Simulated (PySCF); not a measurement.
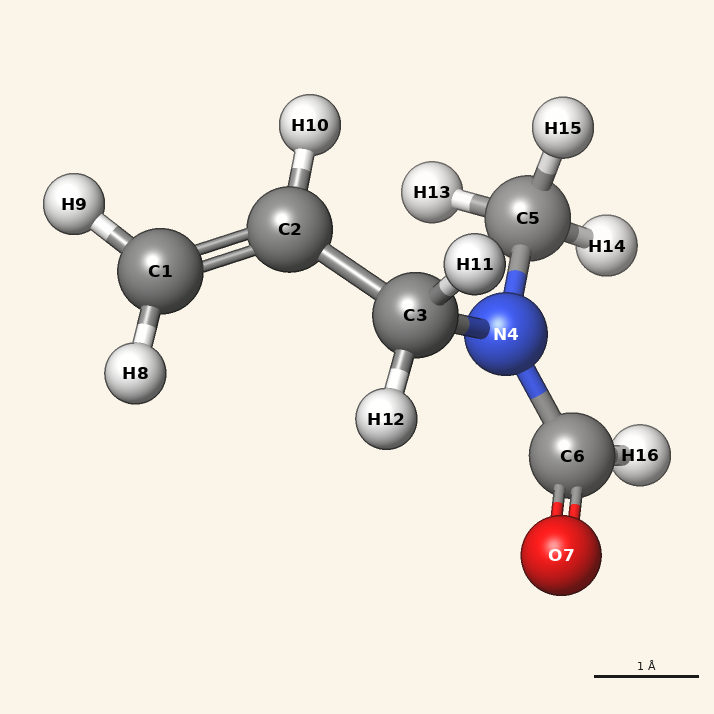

The atoms are numbered. Geometry: an image of a reaction path computed with GFN2-xTB, not a minimum.

Estimate the angles C1–C2–C3, C1–C2–H10, C2–C1–H8, C2–C3–N4, C2–C3–H12, C3–C2–H10, N4–C3–H11, N4–C5–H14, N4–C5–H15, N4–C6–O7, N4–C6–H16, O7–C6–H16.

```
    angle  degrees
 C1–C2–C3    124.8
C1–C2–H10    119.7
 C2–C1–H8    122.2
 C2–C3–N4    113.2
C2–C3–H12    111.1
C3–C2–H10    115.5
N4–C3–H11    108.8
N4–C5–H14    109.4
N4–C5–H15    110.5
 N4–C6–O7    125.7
N4–C6–H16    111.9
O7–C6–H16    122.4
```

The PBE0/pcSseg-1 NMR shielding run behind this (16 atoms in its input) took 13 s (wall time) on one thread (processor not recorded).
